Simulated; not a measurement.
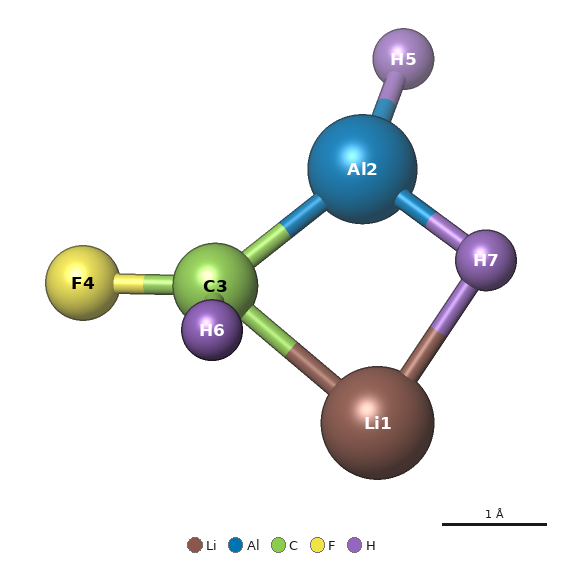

Orthographic view. Depth is shown by fading: the farther an atom, the more it takes the colour of the background. The geometry was computed by an optimisation with PBE0-D4/def2-TZVP. No frequency run is at hand to confirm it as a minimum.

Write a Z-matrix (Å, degrees) in the order of the atom numbers, with these reference atoms: 2 to 1; 3 to 2, 1; 4 to 3, 2, 1; 5 to 2, 3, 4; 6 to 3, 4, 2; 7 to 2, 5, 3.

```
Li 
Al   1   2.525
C    2   1.867   1    53.6
F    3   1.374   2   128.7   1  -145.8
H    2   1.582   3   138.8   4   -15.1
H    3   1.113   4   108.0   2   151.3
H    2   1.659   5   118.9   3   149.8
```

Time and hardware: the PBE0-D4/def2-TZVP run behind this (7 atoms in its input) took 14 s of wall time on 2 threads of Arm Neoverse V2. The host was shared, so the time is rough. The program was a development build.
